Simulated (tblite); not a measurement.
## Molecular dynamics, with input and output: C$_{3}$H$_{8}$O$_{2}$SSi

C$_{3}$H$_{8}$O$_{2}$SSi, computed with GFN2-xTB Langevin dynamics, gas phase (tblite 0.8.0).

It belongs to a series of runs on one base structure; here: H on Si replaced by OCOCH3.

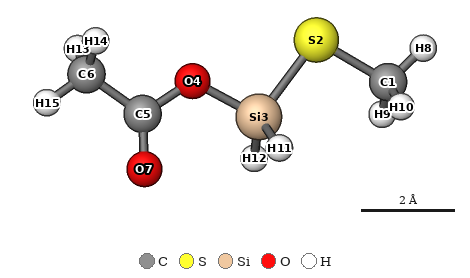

Figure 1. The starting structure (ball-and-stick view, seen at a tilt; atoms are numbered from 1 in the order of the input). Bond lengths as drawn: C–C 1.50 Å, C–H 1.08 to 1.09 Å, C–O 1.20 to 1.33 Å, C–S 1.82 Å, H–Si 1.46 Å, O–Si 1.65 Å and S–Si 2.12 Å.

## Results in brief

- outcome: finished
- mean temperature over the second half: 264 K
- trajectory: 41 frames kept, 1000 fs
- hardware: 1 CPU thread, shared host
- wall time: 57 s
- peak memory: 0.18 GiB

## The input
```
{"job": {"kind": "md", "xc": "GFN2-xTB", "basis": "xTB", "temperature": 200, "steps": 2000, "every": 50}, "charge": 0, "multiplicity": 1}
C     -3.390947     0.176412     0.742305
S     -1.793957     1.034469     0.894603
Si    -0.587099    -0.410676    -0.085524
O      0.886375     0.318760     0.027980
C      1.956700    -0.281108    -0.484073
C      3.209687     0.517987    -0.291710
O      1.879597    -1.346945    -1.030902
H     -4.136540     0.806226     1.214500
H     -3.339054    -0.781029     1.248660
H     -3.630665     0.037325    -0.306089
H     -0.980779    -0.557963    -1.479830
H     -0.590269    -1.671507     0.643148
H      3.366860     0.680930     0.772466
H      3.087258     1.490658    -0.763766
H      4.058419    -0.005551    -0.720819
```

The first line tells a small driver script what to run in tblite; the rest is the geometry in Å.

Launched with:
```bash
OMP_NUM_THREADS=1 python <driver script> task.json out
```

## What the program printed
```
t/fs     T/K      E/eV
    0.0   159.5   -644.89179
   25.0   118.7   -644.66390
   50.0   134.3   -644.59930
   75.0   168.9   -644.52396
  100.0   141.4   -644.50242
  125.0   220.4   -644.58011
  150.0   211.4   -644.56841
  175.0   235.1   -644.48269
  200.0   310.4   -644.53275
  225.0   248.0   -644.33334
  250.0   192.9   -644.34981
  275.0   264.5   -644.34143
  300.0   201.4   -644.41035
  325.0   248.2   -644.45940
  350.0   280.3   -644.47465
  375.0   280.1   -644.47093
  400.0   292.9   -644.53949
  425.0   196.2   -644.50627
  450.0   195.8   -644.52826
  475.0   183.4   -644.55016
  500.0   279.0   -644.56781
  525.0   230.1   -644.45421
  550.0   271.9   -644.45450
  575.0   257.1   -644.33467
  600.0   321.7   -644.38854
  625.0   313.0   -644.46393
  650.0   266.8   -644.55980
  675.0   256.8   -644.48339
  700.0   347.1   -644.41155
  725.0   200.9   -644.36709
  750.0   308.9   -644.54353
  775.0   236.8   -644.45314
  800.0   300.2   -644.70300
  825.0   294.4   -644.47122
  850.0   332.8   -644.48636
  875.0   190.8   -644.25578
  900.0   155.0   -644.33580
  925.0   212.1   -644.19453
  950.0   273.5   -644.42079
  975.0   234.9   -644.45830
 1000.0   255.2   -644.43714
```

## Trajectory as extended XYZ (Å, eV, eV/Å), 7 of the 41 frames kept, from step=0 to step=40
```
15
Properties=species:S:1:pos:R:3:forces:R:3 step=0 time_fs=0.0 energy=-644.89179 temperature=159.5
C    -3.3909    0.1764    0.7423    0.0063   0.0022   0.0018
S    -1.7940    1.0345    0.8946   -0.0006   0.0047   0.0030
Si   -0.5871   -0.4107   -0.0855   -0.0003   0.0002   0.0016
O     0.8864    0.3188    0.0280   -0.0042  -0.0010  -0.0044
C     1.9567   -0.2811   -0.4841    0.0008   0.0008   0.0050
C     3.2097    0.5180   -0.2917   -0.0002  -0.0020   0.0018
O     1.8796   -1.3469   -1.0309    0.0003   0.0055   0.0006
H    -4.1365    0.8062    1.2145   -0.0017   0.0002  -0.0036
H    -3.3391   -0.7810    1.2487   -0.0011  -0.0044  -0.0051
H    -3.6307    0.0373   -0.3061   -0.0016  -0.0041   0.0033
H    -0.9808   -0.5580   -1.4798   -0.0003  -0.0009   0.0031
H    -0.5903   -1.6715    0.6431   -0.0035   0.0003  -0.0019
H     3.3669    0.6809    0.7725    0.0028   0.0022  -0.0012
H     3.0873    1.4907   -0.7638    0.0065  -0.0058   0.0004
H     4.0584   -0.0056   -0.7208   -0.0033   0.0021  -0.0043
15
Properties=species:S:1:pos:R:3:forces:R:3 step=7 time_fs=175.0 energy=-644.48269 temperature=235.1
C    -3.2539   -0.0111    0.8174    0.0708   0.9756   0.1893
S    -1.8153    1.1292    0.9477    0.1637  -0.2347  -0.3446
Si   -0.5559   -0.1927   -0.1708   -0.3175  -0.6889   1.0575
O     0.9530    0.4417   -0.0573    0.5462   0.0579   0.2668
C     1.9020   -0.3762   -0.4594   -0.3226  -2.4863  -2.5662
C     3.2958    0.0613   -0.1401    1.0581   0.1297   0.2576
O     1.6010   -1.3935   -1.1395    0.8839   2.7995   2.1434
H    -4.0702    0.5762    1.2774    0.3281  -0.7247  -0.1210
H    -2.9400   -0.8875    1.3947   -0.6873   0.1718  -0.4866
H    -3.4751   -0.1590   -0.2493    0.1326  -0.3085   0.6470
H    -1.0159   -0.1951   -1.5291   -0.0794  -0.1520  -0.3683
H    -0.5040   -1.4757    0.6334   -0.1440   0.6661  -0.6235
H     3.2896    0.5325    0.8579    0.0215  -0.1698  -0.4383
H     3.7003    0.8098   -0.8579   -0.6877  -0.3326   0.3306
H     4.0656   -0.7481   -0.1597   -0.9663   0.2970   0.0563
15
Properties=species:S:1:pos:R:3:forces:R:3 step=13 time_fs=325.0 energy=-644.45940 temperature=248.2
C    -3.4004    0.4042    0.4323    1.4892  -1.6154   1.1607
S    -1.7945    1.1005    0.8949    0.7424   0.4960   0.3120
Si   -0.5958   -0.2628   -0.1806   -0.1678  -0.2368  -0.4278
O     0.9268    0.2171    0.2401    0.7488  -1.1483  -1.1874
C     1.9670   -0.4440   -0.3829   -1.0607  -0.4864  -0.1080
C     3.2761    0.0677    0.0917    1.5340  -0.4265  -0.0902
O     1.7799   -1.3237   -1.2023    0.0543   1.3520   1.2447
H    -3.9661    0.6094    1.3323   -0.7394   0.0543  -0.7179
H    -3.2037   -0.6784    0.3032   -0.5426   0.4306   0.2983
H    -3.5838    0.7897   -0.5194   -1.1637   0.8164  -0.8899
H    -0.9576   -0.1889   -1.6302    0.3711   0.0418   0.5835
H    -0.9364   -1.6038    0.3249    0.2552   0.1842  -0.0788
H     3.5621   -0.2791    1.1101   -0.5621   0.1451  -0.6172
H     3.2635    1.1447    0.1008   -0.1562   0.3695   0.1496
H     4.1172   -0.2406   -0.5790   -0.8025   0.0235   0.3685
15
Properties=species:S:1:pos:R:3:forces:R:3 step=20 time_fs=500.0 energy=-644.56781 temperature=279.0
C    -3.3356    1.2974    0.2653    0.6989  -0.3931  -0.4291
S    -1.7500    1.0400    1.0757    1.4331  -0.1846   0.5858
Si   -0.5811   -0.0741   -0.3342    0.2783   0.6783  -0.5600
O     0.9941    0.0645    0.1868   -0.8279   0.3547   0.3334
C     1.9025   -0.7110   -0.3558   -0.2434  -0.9878  -1.0993
C     3.2210   -0.5671    0.2959    0.6764   0.0967   0.6856
O     1.6323   -1.4852   -1.2530    0.2182   0.6398   0.6280
H    -3.8915    1.7589    1.0838   -0.4409  -0.2712  -0.6791
H    -3.6340    0.2821   -0.0727   -0.4126   1.0851   0.1717
H    -3.0827    1.9905   -0.5518   -0.7899  -0.3597   0.2146
H    -0.5606    0.4526   -1.7182   -0.1970   0.0142   0.4199
H    -0.9818   -1.4412   -0.3106   -0.2581  -0.6236   0.0735
H     3.2884    0.4235    0.7647    0.1576  -0.2204  -0.3377
H     4.0671   -0.7942   -0.3631   -0.3646   0.1758   0.1343
H     3.2365   -1.2859    1.1244    0.0719  -0.0043  -0.1414
15
Properties=species:S:1:pos:R:3:forces:R:3 step=27 time_fs=675.0 energy=-644.48339 temperature=256.8
C    -3.2353    1.3563    0.5881    0.1566  -1.2877  -0.6072
S    -1.4841    1.2796    1.0231    1.1038   0.0023  -0.2751
Si   -0.7775   -0.3068   -0.3109   -0.1113   1.4039   0.3042
O     0.7735   -0.3013    0.2298    0.0232  -0.0963  -0.3371
C     1.8285   -0.7481   -0.4366    1.0515  -0.0600  -0.1888
C     3.1195   -0.5252    0.3194   -0.9494   1.1097   0.5281
O     1.7980   -1.2261   -1.5356   -0.6093  -0.0854  -0.0957
H    -3.5270    0.3492    0.9926   -0.7088   1.1988  -0.7461
H    -3.2708    1.4316   -0.5344   -0.4210  -0.1311   1.2636
H    -3.7093    2.1993    1.0904    0.1152  -0.3577  -0.1673
H    -1.0063    0.0971   -1.7074    0.1463  -0.1406   0.3286
H    -1.3365   -1.5519    0.0892   -0.3346  -0.6842   0.0722
H     3.9783   -1.0165   -0.1064    0.0623   0.3103  -0.4307
H     2.9721   -0.9250    1.3083   -0.0032  -0.0410   0.5170
H     3.1711    0.5968    0.4256    0.4787  -1.1411  -0.1658
15
Properties=species:S:1:pos:R:3:forces:R:3 step=33 time_fs=825.0 energy=-644.47122 temperature=294.4
C    -3.1661    1.3445    0.8484    1.5181  -0.4566   0.5699
S    -1.4487    0.8516    1.4665   -0.6649  -0.3355  -0.6209
Si   -0.7920   -0.1185   -0.3497    0.4345  -0.5176   0.4063
O     0.8394   -0.0935    0.0585   -0.3971  -0.1080  -0.4735
C     1.8004   -0.6214   -0.7004   -0.3989   0.1799  -0.5822
C     3.1808   -0.2303   -0.2595    0.1146  -1.9436   1.0784
O     1.5521   -1.3283   -1.6512    0.1311   0.4682   0.6504
H    -3.6685    0.4725    0.4276    0.0784   0.5093   0.1968
H    -2.8413    2.0946    0.1657   -0.6098   0.3456  -0.8109
H    -3.6321    1.8147    1.6959   -0.4016  -0.2046   0.1084
H    -0.9976    0.6929   -1.5922    0.0459  -0.4456   0.6388
H    -1.3039   -1.5599   -0.3414    0.3142   1.1010  -0.1601
H     3.2347   -0.3078    0.8497   -0.0541  -0.0072  -0.6794
H     3.5400    0.7191   -0.5164   -0.1162   1.4090  -0.5133
H     3.8643   -0.9511   -0.7184    0.0058   0.0058   0.1913
15
Properties=species:S:1:pos:R:3:forces:R:3 step=40 time_fs=1000.0 energy=-644.43714 temperature=255.2
C    -3.1854    1.0265    1.2355   -1.3186  -1.4610   1.1160
S    -1.4980    0.6344    1.5867    1.6552  -0.6022   0.0806
Si   -0.7475    0.0707   -0.3811    0.4015   0.6606   1.0404
O     0.8900    0.0130   -0.0493   -0.2470   0.2586   0.3166
C     1.8039   -0.5053   -0.8509    0.4337  -0.4184  -0.2009
C     3.2647   -0.3249   -0.4201   -0.8222   0.0188   0.5697
O     1.4671   -1.0813   -1.8556    0.3431   0.1258   0.1082
H    -3.8093    0.0756    1.1099    0.8457   1.4190  -0.5553
H    -3.1132    1.7603    0.4866   -0.7914   0.3764  -1.1677
H    -3.5760    1.4775    2.1441   -0.0236   0.1851   0.0674
H    -0.9439    1.2281   -1.2550   -0.0239  -0.2777  -0.0970
H    -1.3548   -1.2086   -0.6086   -0.0330  -0.3001  -0.3831
H     3.5373    0.7091   -0.4385   -0.0524   0.8001  -0.4633
H     3.9188   -0.8834   -1.0534    0.1767  -0.3291  -0.4870
H     3.4871   -0.5736    0.6170   -0.5439  -0.4561   0.0554
```

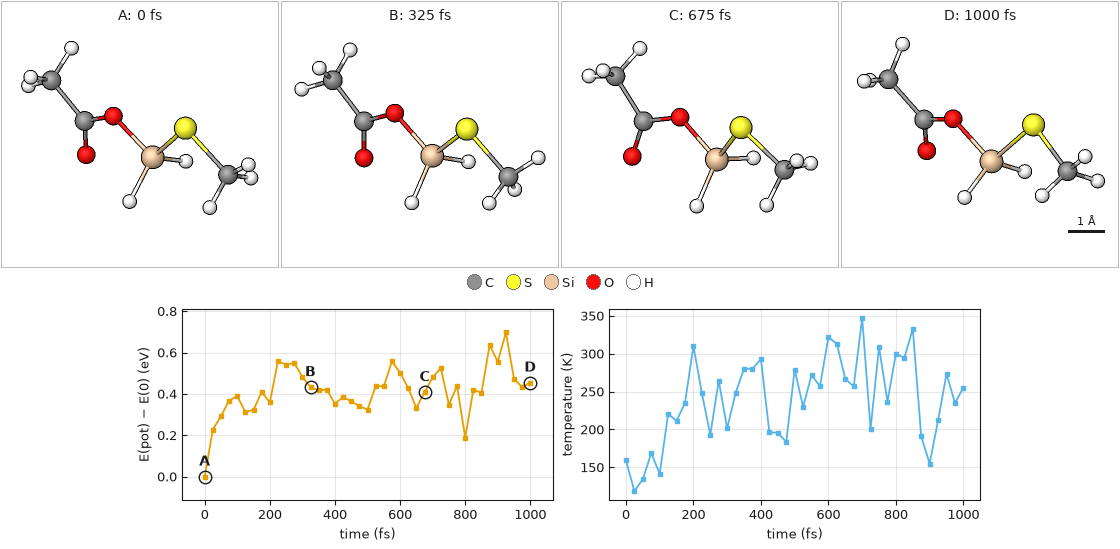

Figure 2. Frames of the molecular dynamics (ball-and-stick, seen at a tilt) above the curves, on which the letters mark them. The trajectory kept here has 41 frames over 1000 fs. The temperature starts at 160 K, ranges from 119 to 347 K and averages 264 K over the second half. The potential energy ends 0.455 eV above its first value. After an unweighted best fit of the last frame on the first, the root-mean-square displacement is 1.17 Å, and H13 has moved furthest (2.02 Å).
